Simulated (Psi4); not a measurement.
**BCl2F (dichlorofluoroborane) at B3LYP/6-31+G(d,p) (spherical functions, sweep point 5)**

Aim: the energy change on altering one bond length of BCl2F (dichlorofluoroborane) at B3LYP/6-31+G** (spherical functions, sweep point 5), from 2 runs. 

The results are computed with Psi4 1.11.

## 1. Starting point

BCl2F: 4 atoms, total charge 0, spin state singlet. As SMILES, `FB(Cl)Cl`. The coordinates come from a PBE0-D4/def2-TZVP relaxation.

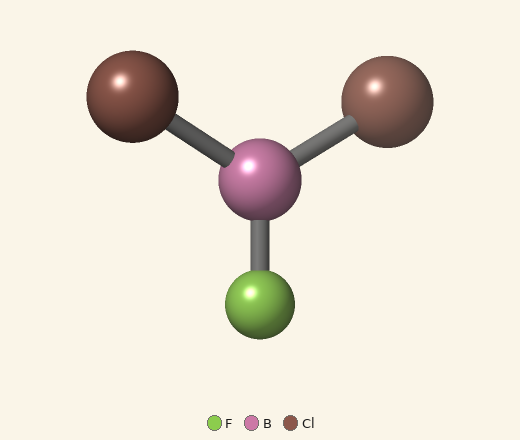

Viewed from a chosen angle; fluorine green, boron pink, chlorine brown.

## 2. A single-point energy at B3LYP/6-31+G(d,p) (spherical functions, sweep point 5)

File bcl2f.inp:

```
memory 1.6 GB

molecule mol {
  F      0.114370    -1.165320    -0.781190
  B      0.007910    -0.080610    -0.054040
  Cl    -1.549540     0.373780     0.571420
  Cl     1.427260     0.872140     0.263810
  symmetry c1
}

set {
  basis                6-31+G**
  puream               true
  scf_type             pk
  dft_radial_points    99
  dft_spherical_points 590
}

e_tot, wfn = energy('b3lyp', return_wfn=True)
```

On the command line:

```
$ psi4 bcl2f.inp bcl2f.out -n 1
```

bcl2f.out:

```text
[...]
  Running in c1 symmetry.
[...]
  Nuclear repulsion =  181.669072785720459
[...]
  Multiplicity = 1
[...]
  Nalpha       = 24
  Nbeta        = 24
[...]
    Number of basis functions: 80
[...]
   @RKS iter   1: -1045.15110107160831   -1.39270e-01   5.37968e-03 ADIIS/DIIS
[...]
   @RKS iter   8: -1045.22888031447701   -4.14525e-09   2.47753e-07 DIIS
[...]
    Orbital Energies [Eh]
    ---------------------
    Doubly Occupied:
       1A   -101.559500     2A   -101.559488     3A    -24.754041
       4A     -9.491844     5A     -9.491814     6A     -7.252637
       7A     -7.252636     8A     -7.247168     9A     -7.247163
      10A     -7.245348    11A     -7.245343    12A     -6.916579
      13A     -1.267299    14A     -0.889664    15A     -0.859099
      16A     -0.597996    17A     -0.522120    18A     -0.509834
      19A     -0.505764    20A     -0.415918    21A     -0.387235
      22A     -0.372727    23A     -0.355503    24A     -0.338305
[...]
  @RKS Final Energy: -1045.22888031447701
   => Energetics <=
    Nuclear Repulsion Energy =            181.6690727857204593
    One-Electron Energy =               -1804.4238105373131020
    Two-Electron Energy =                 634.8310969241516659
    DFT Exchange-Correlation Energy =     -57.3052394870361681
    Empirical Dispersion Energy =           0.0000000000000000
    VV10 Nonlocal Energy =                  0.0000000000000000
    Total Energy =                      -1045.2288803144770100
[...]
 Multipole Moments:
 ------------------------------------------------------------------------------------
     Multipole            Electronic (a.u.)      Nuclear  (a.u.)        Total (a.u.)
 ------------------------------------------------------------------------------------
 L = 1.  Multiply by 2.5417464519 to convert [e a0] to [Debye]
 Dipole X            :          0.0715097           -0.0786930           -0.0071833
 Dipole Y            :         -0.7286367            0.8018151            0.0731785
 Dipole Z            :         -0.4884609            0.5375133            0.0490524
 Magnitude           :                                                    0.0883902
[...]
```

It took 8.7 s on 1 thread of Intel Xeon at 2.70GHz, shared host; peak memory 0.73 GiB.

## 3. The distorted shape, same level

File calc.in:

```
memory 1600 MB

molecule mol {
  F     -0.595344    -1.641721    -0.940124
  B     -0.701804    -0.557011    -0.212974
  Cl    -2.259254    -0.102621     0.412486
  Cl     1.427260     0.872140     0.263810
  symmetry c1
}

set basis 6-31+G**
set puream true
set scf_type pk
set dft_radial_points 99
set dft_spherical_points 590

energy_value, wavefunction = energy("b3lyp", return_wfn=True)
```

On the command line:

```
$ psi4 -n 1 calc.in calc.out
```

calc.out:

```text
[...]
  Running in c1 symmetry.
[...]
  Nuclear repulsion =  155.548784422842260
[...]
  Multiplicity = 1
[...]
  Nalpha       = 24
  Nbeta        = 24
[...]
    Number of basis functions: 80
[...]
   @RKS iter   1: -1045.03382176158971   -3.96771e-01   5.47731e-03 ADIIS/DIIS
[...]
   @RKS iter   9: -1045.13078028046471   -5.00556e-08   4.77669e-07 DIIS
[...]
    Orbital Energies [Eh]
    ---------------------
    Doubly Occupied:
       1A   -101.608814     2A   -101.522006     3A    -24.808932
       4A     -9.539345     5A     -9.446775     6A     -7.300794
       7A     -7.294483     8A     -7.292770     9A     -7.210096
      10A     -7.201075    11A     -7.200713    12A     -6.988354
      13A     -1.314411    14A     -0.915633    15A     -0.772569
      16A     -0.641993    17A     -0.558039    18A     -0.550433
      19A     -0.513991    20A     -0.410551    21A     -0.401867
      22A     -0.342267    23A     -0.301502    24A     -0.300048
[...]
  @RKS Final Energy: -1045.13078028046471
   => Energetics <=
    Nuclear Repulsion Energy =            155.5487844228422603
    One-Electron Energy =               -1751.7813707791765410
    Two-Electron Energy =                 608.2583391648809084
    DFT Exchange-Correlation Energy =     -57.1565330890114467
    Empirical Dispersion Energy =           0.0000000000000000
    VV10 Nonlocal Energy =                  0.0000000000000000
    Total Energy =                      -1045.1307802804647054
[...]
 Multipole Moments:
 ------------------------------------------------------------------------------------
     Multipole            Electronic (a.u.)      Nuclear  (a.u.)        Total (a.u.)
 ------------------------------------------------------------------------------------
 L = 1.  Multiply by 2.5417464519 to convert [e a0] to [Debye]
 Dipole X            :         -1.4920554            0.1972966           -1.2947588
 Dipole Y            :         -1.6237288            0.9870752           -0.6366535
 Dipole Z            :         -0.7382722            0.5993187           -0.1389536
 Magnitude           :                                                    1.4494952
[...]
```

Wall time 9.3 s (1 thread of Intel Xeon at 2.70GHz, shared host); peak memory 0.71 GiB.

## 4. Results

At B3LYP/6-31+G** (spherical functions, sweep point 5):

| quantity | value |
| --- | --- |
| first shape: total energy | -1045.22888 Eh |
| first shape: dipole moment | 0.22 D |
| first shape: HOMO energy | -9.21 eV |
| first shape: LUMO energy | -1.27 eV |
| first shape: HOMO–LUMO gap | 7.93 eV |
| distorted shape: total energy | -1045.13078 Eh |
| distorted shape: dipole moment | 3.68 D |
| distorted shape: HOMO energy | -8.16 eV |
| distorted shape: LUMO energy | -3.97 eV |
| distorted shape: HOMO–LUMO gap | 4.19 eV |
| energy change with the B2–Cl4 bond stretched from 1.739 to 2.608 Å | 2.669 eV |

With the B2–Cl4 bond stretched from 1.739 to 2.608 Å the energy rises by 2.67 eV (62 kcal/mol). The first shape isn't relaxed at this level, so the change isn't measured from a minimum.
